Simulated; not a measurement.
# 1T-SbSI monolayer: dipole of the cell against applied field, fitted and tested on a withheld row

System: 1T-SbSI monolayer, 1 I, 1 Sb and 1 S in the cell. Cell as run: a = 4.025, b = 4.025, c = 21.479 Å, angles 90.0, 90.0, 120.0°, 3 atoms. From the study “1T-SbSI monolayer in a perpendicular field”.

Method: plane-wave DFT, PBE-D3(BJ), built-in PAW; response to a field along the normal, atoms held. Semilocal functionals give gaps that are too small, and excitons are not included. The field series itself is without spin-orbit coupling.

The table, with one value held back:

```tsv
applied field (V/Å)	dipole of the cell (e·Å)
-0.2	-0.1183
-0.1	-0.0756
0	-0.0328
0.1	0.0099
0.2	0.0527
0.35	?
```

Q: Fit the rows given and predict the dipole of the cell at applied field = 0.35 V/Å.

**Law.** In a weak field the induced dipole is proportional to the field, so the points should lie on a straight line whose intercept is the permanent dipole. In symbols, p = c0 + c1 F, with dipole of the cell in e·Å.

**Fit.** Least squares on 5 rows: the means are -5.5511e-18 for F and -0.03282 for the value; the sums about the means are Sxx = 0.1 and Sxy = 0.04275. So c1 = Sxy/Sxx = 0.4275 and c0 = -0.03282 − c1 × (-5.5511e-18) = -0.03282.

```tsv
applied field (V/Å)	computed	fit	computed − fit
-0.2	-0.1183	-0.11832	0.00002
-0.1	-0.0756	-0.07557	-0.00003
0	-0.0328	-0.03282	0.00002
0.1	0.0099	0.00993	-0.00003
0.2	0.0527	0.05268	0.00002
```

The slope, 0.427 e Å²/V, is the response of the cell; times 14.40 eV Å it is a polarisability volume α of 6.16 Å³. Over the cell's area of 14.03 Å², 4πα/A = 5.51 Å, which in a slab model is d (1 − 1/ε).

**Prediction.** At applied field = 0.35 V/Å the law predicts 0.11680 e·Å. The computed value is 0.1169 e·Å, 0.00010 above the prediction (0.1 % of it). The row lies beyond the fitted rows, so this is an extrapolation. The miss is 3.9 times the rms residual of the fit, 0.00002.

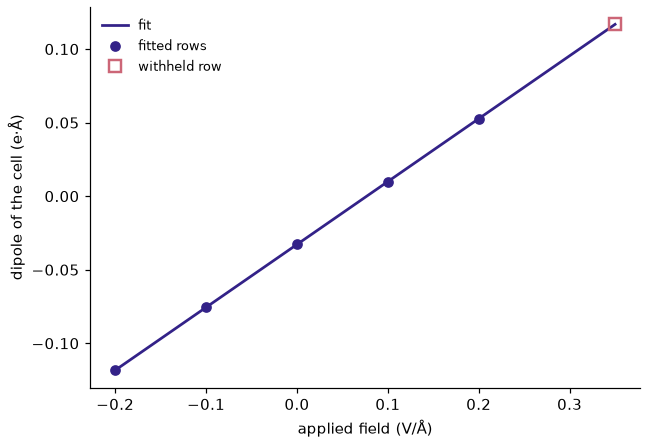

The rows, the fitted law and the withheld row.

Wall times in the study that this comes from, which may hold more runs than are used here (PBE-D3(BJ), SbSI, 3 atoms, k-mesh 12×12×1, cutoff 420 eV), all on 4 threads of Arm Neoverse V2, shared host:

| run | runs | wall time |
| --- | --- | --- |
| SCF, bands and DOS | 2 | 11 to 12 s each |
| SCF and bands | 4 | 7.7 to 8.2 s each |

[Logs are printed without paths, hosts, clocks, repeated set-up lines and the standing remarks that a program may print on its own settings, such as how far it seeks lower states.]

[Hosts, paths, dates, database ids (printed as entryN), source tags and the programs' standing remarks are cut or masked in the printed files.]

[Maps of the electrostatic potential energy from the program leave out the sawtooth potential of an applied field or a dipole correction, so their vacuum need not be flat; planar profiles and work functions include it.]
